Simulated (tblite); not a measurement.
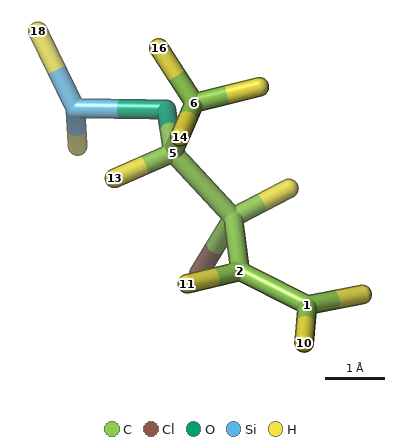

Fig. 1: The input geometry (stick view, seen at an oblique angle; atoms are numbered from 1 in the order of the input). Bond lengths as drawn: C–C 1.34 to 1.52 Å, C–Cl 1.79 Å, C–H 1.08 to 1.14 Å, C–O 1.38 Å, H–Si 1.46 to 1.47 Å and O–Si 1.69 Å.

# Geometry relaxation of C₅H₁₀ClOSi (part 1 of 2)

- system: C₅H₁₀ClOSi, multiplicity 2
- method: GFN2-xTB geometry optimisation, gas phase (tblite 0.8.0)

It belongs to a series of runs on one base structure; here: H removed from Si.

### Output
```
step      E/eV     max force
  0    -710.11540    1.903
  1    -710.24741    1.368
  2    -710.30225    0.674
  3    -710.33345    0.458
  4    -710.37494    0.472
  5    -710.39298    0.391
  6    -710.41299    0.281
  7    -710.42085    0.189
  8    -710.42751    0.215
  9    -710.43279    0.211
 10    -710.43931    0.200
 11    -710.44637    0.184
 12    -710.45377    0.206
 13    -710.46075    0.185
 14    -710.46726    0.171
 15    -710.47286    0.156
 16    -710.47723    0.159
 17    -710.48061    0.128
 18    -710.48326    0.140
 19    -710.48590    0.133
 20    -710.48883    0.113
 21    -710.49186    0.127
 22    -710.49509    0.137
 23    -710.49852    0.163
 24    -710.50194    0.154
 25    -710.50519    0.173
 26    -710.50788    0.125
 27    -710.50983    0.097
 28    -710.51179    0.099
 29    -710.51445    0.172
 30    -710.51764    0.209
 31    -710.52088    0.170
 32    -710.52381    0.107
 33    -710.52629    0.106
 34    -710.52902    0.179
 35    -710.53290    0.229
 36    -710.53714    0.192
 37    -710.54019    0.103
 38    -710.54223    0.137
 39    -710.54329    0.186
 40    -710.54524    0.154
 41    -710.54647    0.077
 42    -710.54770    0.072
 43    -710.54861    0.077
 44    -710.55013    0.119
 45    -710.55196    0.121
 46    -710.55456    0.102
 47    -710.55692    0.111
 48    -710.55887    0.098
 49    -710.56075    0.106
 50    -710.56249    0.096
 51    -710.56391    0.073
 52    -710.56518    0.073
 53    -710.56630    0.087
 54    -710.56712    0.065
 55    -710.56774    0.051
 56    -710.56833    0.049
 57    -710.56897    0.051
 58    -710.56958    0.057
 59    -710.57015    0.053
 60    -710.57067    0.050
 61    -710.57143    0.057
 62    -710.57216    0.063
 63    -710.57293    0.058
 64    -710.57347    0.065
 65    -710.57392    0.056
 66    -710.57433    0.041
 67    -710.57470    0.041
 68    -710.57504    0.041
 69    -710.57541    0.053
 70    -710.57585    0.058
 71    -710.57631    0.050
 72    -710.57671    0.052
 73    -710.57710    0.047
 74    -710.57757    0.054
 75    -710.57815    0.057
 76    -710.57878    0.057
 77    -710.57941    0.061
 78    -710.58016    0.063
 79    -710.58125    0.093
 80    -710.58252    0.112
 81    -710.58406    0.079
 82    -710.58527    0.076
 83    -710.58652    0.074
 84    -710.58738    0.093
 85    -710.58916    0.102
 86    -710.59101    0.091
 87    -710.59272    0.079
 88    -710.59354    0.082
 89    -710.59393    0.092
 90    -710.59475    0.050
 91    -710.59514    0.045
 92    -710.59559    0.036
 93    -710.59590    0.033
 94    -710.59620    0.035
 95    -710.59643    0.033
 96    -710.59669    0.031
 97    -710.59700    0.042
 98    -710.59731    0.045
 99    -710.59753    0.036
100    -710.59771    0.032
101    -710.59788    0.033
102    -710.59809    0.032
103    -710.59827    0.036
104    -710.59844    0.028
105    -710.59858    0.023
106    -710.59868    0.027
107    -710.59877    0.028
108    -710.59888    0.033
109    -710.59910    0.036
110    -710.59937    0.042
111    -710.59964    0.033
112    -710.59979    0.028
113    -710.59988    0.020
114    -710.59995    0.021
115    -710.60003    0.023
116    -710.60012    0.016
117    -710.60017    0.017
118    -710.60021    0.016
119    -710.60026    0.016
120    -710.60032    0.019
121    -710.60037    0.020
122    -710.60043    0.018
123    -710.60049    0.022
124    -710.60055    0.028
125    -710.60063    0.029
126    -710.60073    0.026
127    -710.60085    0.024
128    -710.60098    0.023
129    -710.60112    0.029
130    -710.60127    0.028
131    -710.60145    0.034
132    -710.60164    0.037
133    -710.60182    0.031
134    -710.60197    0.024
135    -710.60207    0.019
136    -710.60215    0.022
137    -710.60221    0.020
138    -710.60227    0.018
139    -710.60232    0.015
140    -710.60236    0.012
141    -710.60240    0.012
142    -710.60242    0.010
```

### Trajectory as extended XYZ (Å, eV, eV/Å), 12 of the 143 frames kept, from step=0 to step=142
```
18
Properties=species:S:1:pos:R:3:forces:R:3 step=0 energy=-710.11540
C     2.9215   -0.7863   -0.3240   -1.2770   0.0590  -0.0020
C     1.5849   -0.9084   -0.3129    1.6960  -0.4580   0.4270
C     0.6540    0.1752   -0.6266   -0.3980   0.3800   0.1460
Cl    0.1642   -0.0204   -2.3396    0.0530   0.0850  -0.2110
C    -0.6229    0.1177    0.2047   -0.0730  -0.6790   0.0080
C    -0.3277    0.2280    1.6786    0.6210   0.4260   1.2860
O    -1.4703    1.1063   -0.2423   -1.8680  -0.0140  -0.3630
Si   -2.9634    0.5600   -0.8280    0.4090   0.6970  -0.3280
H     3.3978    0.1570   -0.5874   -0.0220  -0.5290   0.1520
H     3.4851   -1.6630   -0.0582    0.3970   0.2700  -0.1210
H     1.1683   -1.8766   -0.0334   -0.1060   0.3140  -0.2260
H     1.0834    1.1832   -0.4912    0.0130  -0.3260  -0.3280
H    -1.1324   -0.8604    0.0682    0.3680  -0.0130  -0.1640
H     0.0704   -0.7525    2.0244    0.0030   0.8770  -0.1050
H     0.4163    1.0675    1.8710   -0.9120  -1.1020  -0.0590
H    -1.2546    0.4209    2.2683    0.6660   0.0010  -0.5790
H    -3.0759    0.8793   -2.2543    0.1720  -0.0460   0.3150
H    -4.1074    0.9789   -0.0293    0.2570   0.0580   0.1520
18
Properties=species:S:1:pos:R:3:forces:R:3 step=13 energy=-710.46075
C     2.9101   -0.7894   -0.3095   -0.0060   0.0480  -0.0020
C     1.5971   -0.9200   -0.3036   -0.0580   0.0060   0.1530
C     0.6323    0.1679   -0.6257   -0.0780  -0.0070  -0.1010
Cl    0.1908   -0.0346   -2.3657   -0.0440   0.0130   0.0550
C    -0.6411    0.0415    0.2203   -0.0380  -0.0830  -0.1050
C    -0.3134    0.2315    1.7010   -0.0150   0.0070   0.0280
O    -1.6258    0.9421   -0.1703    0.0400   0.1520  -0.0390
Si   -3.0559    0.6051   -0.8989    0.1130  -0.1120   0.0480
H     3.3769    0.1531   -0.5440    0.0530  -0.0360   0.0070
H     3.5572   -1.6208   -0.0876    0.0200   0.0600  -0.0140
H     1.1306   -1.8669   -0.0659    0.0660  -0.0500  -0.0830
H     1.0744    1.1654   -0.5525   -0.0580  -0.0620   0.0320
H    -1.0316   -0.9722    0.0623    0.0160  -0.1730   0.0650
H     0.1342   -0.6698    2.1095    0.1410   0.0600  -0.0290
H     0.3534    1.0789    1.8448   -0.0110  -0.0490   0.0030
H    -1.2355    0.4228    2.2401   -0.0830   0.0360   0.0150
H    -3.0064    0.9819   -2.2951   -0.0040   0.0890   0.0070
H    -4.0560    1.0900    0.0292   -0.0530   0.1010  -0.0400
18
Properties=species:S:1:pos:R:3:forces:R:3 step=26 energy=-710.50788
C     2.9278   -0.7550   -0.3001   -0.0560   0.0490   0.0310
C     1.6211   -0.9510   -0.3225   -0.0300  -0.0160  -0.0190
C     0.5939    0.0876   -0.6308   -0.0120   0.0030   0.1130
Cl    0.1192   -0.0958   -2.3505   -0.0080  -0.0750  -0.1000
C    -0.6627   -0.0541    0.2401   -0.0250   0.0280   0.0570
C    -0.3068    0.2313    1.6998   -0.0360  -0.0220   0.0370
O    -1.6455    0.8477   -0.1520    0.0420   0.0220  -0.0130
Si   -3.0714    0.6373   -0.9233    0.0080   0.0260  -0.0070
H     3.3668    0.2093   -0.4900   -0.0170   0.0530   0.0110
H     3.6163   -1.5558   -0.0845   -0.0580   0.0290  -0.0340
H     1.2179   -1.9396   -0.1525   -0.0200  -0.0410   0.0020
H     0.9815    1.1040   -0.5333    0.0740  -0.0040  -0.0600
H    -1.0468   -1.0830    0.1482    0.0360   0.0300  -0.0160
H     0.2631   -0.5850    2.1306    0.0640  -0.0190  -0.0170
H     0.2660    1.1520    1.7793   -0.0080  -0.0070  -0.0200
H    -1.2309    0.3562    2.2570   -0.0180  -0.0330   0.0560
H    -2.9664    1.1411   -2.2796    0.0360  -0.0110  -0.0280
H    -4.0518    1.2591   -0.0476    0.0280  -0.0130   0.0070
18
Properties=species:S:1:pos:R:3:forces:R:3 step=39 energy=-710.54329
C     2.8864   -0.6828   -0.2641   -0.0420   0.0110  -0.0140
C     1.6069   -1.0076   -0.3356    0.0150   0.0190  -0.0320
C     0.5383   -0.0121   -0.6299    0.0030  -0.0160  -0.1850
Cl   -0.0009   -0.3368   -2.3251   -0.0010   0.0190   0.0880
C    -0.6914   -0.0891    0.2826    0.0770   0.0250  -0.0090
C    -0.2821    0.2136    1.7230    0.0720   0.0020   0.0720
O    -1.6373    0.8507   -0.0986   -0.0900   0.0280  -0.0220
Si   -3.0151    0.7333   -0.9732    0.0270   0.0310  -0.0130
H     3.2051    0.3441   -0.3605    0.0360  -0.0830   0.0080
H     3.6581   -1.4202   -0.1189   -0.0450   0.0440   0.0540
H     1.2824   -2.0379   -0.2617   -0.0040   0.0630   0.0260
H     0.9391    1.0052   -0.6347   -0.0710  -0.0070  -0.0040
H    -1.1148   -1.1039    0.2088    0.0270   0.0280   0.0540
H     0.4755   -0.4892    2.0634   -0.0350   0.0400  -0.0100
H     0.1091    1.2302    1.7898   -0.0200  -0.1350  -0.0440
H    -1.1572    0.1461    2.3641    0.0070  -0.0300   0.0090
H    -2.8211    1.2617   -2.3138    0.0470  -0.0290   0.0260
H    -3.9899    1.4009   -0.1271   -0.0030  -0.0100  -0.0030
18
Properties=species:S:1:pos:R:3:forces:R:3 step=52 energy=-710.56518
C     2.8458   -0.6359   -0.2268   -0.0200   0.0050  -0.0280
C     1.5777   -0.9753   -0.3671    0.0080  -0.0470  -0.0080
C     0.4802   -0.0252   -0.6908    0.0140   0.0140   0.0650
Cl   -0.1355   -0.4500   -2.3237   -0.0160  -0.0220  -0.0120
C    -0.6908   -0.1071    0.3010   -0.0180   0.0210  -0.0110
C    -0.2276    0.1778    1.7312   -0.0240  -0.0280  -0.0450
O    -1.6624    0.8306   -0.0138   -0.0240  -0.0020   0.0410
Si   -2.9642    0.7757   -1.0011   -0.0180  -0.0440  -0.0050
H     3.1717    0.3853   -0.3253    0.0260   0.0260   0.0070
H     3.6050   -1.3683   -0.0127   -0.0030   0.0260   0.0120
H     1.2671   -2.0062   -0.2824   -0.0070  -0.0690   0.0230
H     0.8404    1.0025   -0.7627   -0.0130   0.0460   0.0310
H    -1.1165   -1.1233    0.2454    0.0390   0.0400   0.0020
H     0.5998   -0.4653    2.0186   -0.0210   0.0100  -0.0390
H     0.0717    1.2206    1.8120    0.0410  -0.0430  -0.0130
H    -1.0682    0.0096    2.4000    0.0390   0.0180   0.0360
H    -2.6459    1.2972   -2.3176   -0.0030   0.0340  -0.0290
H    -3.9570    1.4638   -0.1959   -0.0020   0.0130  -0.0270
18
Properties=species:S:1:pos:R:3:forces:R:3 step=65 energy=-710.57392
C     2.8208   -0.6065   -0.2125    0.0020   0.0110  -0.0320
C     1.5603   -0.9692   -0.3655   -0.0030  -0.0080   0.0220
C     0.4462   -0.0353   -0.6890    0.0010  -0.0120  -0.0330
Cl   -0.1859   -0.4946   -2.3082    0.0180   0.0150   0.0080
C    -0.7111   -0.1263    0.3178   -0.0020   0.0030  -0.0060
C    -0.1954    0.1590    1.7270    0.0140   0.0110   0.0130
O    -1.7094    0.7885    0.0278   -0.0070   0.0060   0.0150
Si   -2.9492    0.7885   -1.0416    0.0080   0.0120  -0.0160
H     3.1358    0.4191   -0.3097   -0.0150   0.0110   0.0020
H     3.5919   -1.3229    0.0142   -0.0170   0.0060  -0.0040
H     1.2656   -2.0056   -0.2753    0.0080  -0.0260   0.0010
H     0.7920    0.9981   -0.7705   -0.0320  -0.0070  -0.0070
H    -1.1150   -1.1503    0.2792   -0.0220  -0.0060  -0.0240
H     0.6490   -0.4831    1.9562    0.0060  -0.0300   0.0470
H     0.1164    1.1977    1.7954    0.0080   0.0220   0.0010
H    -0.9907   -0.0133    2.4470   -0.0030   0.0170  -0.0080
H    -2.5772    1.3568   -2.3291    0.0220  -0.0050   0.0250
H    -3.9530    1.5058   -0.2748    0.0120  -0.0200  -0.0050
18
Properties=species:S:1:pos:R:3:forces:R:3 step=77 energy=-710.57941
C     2.7956   -0.5753   -0.2182    0.0110  -0.0050  -0.0600
C     1.5456   -0.9716   -0.3687   -0.0250   0.0070   0.0480
C     0.4151   -0.0560   -0.6887    0.0010   0.0000   0.0090
Cl   -0.2041   -0.5177   -2.3085   -0.0420  -0.0210   0.0100
C    -0.7265   -0.1508    0.3354    0.0240  -0.0070   0.0090
C    -0.1742    0.1440    1.7307   -0.0050   0.0140   0.0110
O    -1.7313    0.7659    0.0700    0.0210  -0.0420  -0.0220
Si   -2.9097    0.7981   -1.0685    0.0000   0.0190  -0.0020
H     3.0748    0.4603   -0.3216    0.0270  -0.0130   0.0130
H     3.5856   -1.2725    0.0016    0.0050   0.0300   0.0120
H     1.2736   -2.0140   -0.2714    0.0060   0.0000  -0.0200
H     0.7432    0.9832   -0.7695    0.0020  -0.0030  -0.0130
H    -1.1388   -1.1723    0.3039    0.0240   0.0100   0.0010
H     0.6452   -0.5231    1.9814   -0.0230  -0.0420  -0.0350
H     0.1845    1.1694    1.7602   -0.0020   0.0310   0.0250
H    -0.9661    0.0308    2.4648   -0.0350   0.0190   0.0040
H    -2.4724    1.4136   -2.3115    0.0220   0.0150  -0.0070
H    -3.9487    1.4944   -0.3331   -0.0120  -0.0110   0.0180
```

Time and hardware: the GFN2-xTB geometry optimisation behind this (18 atoms in its input) took 0.98 s of wall time on one thread of Arm Neoverse V2, with a peak memory of 0.18 GiB. The host was shared, so the time is rough.
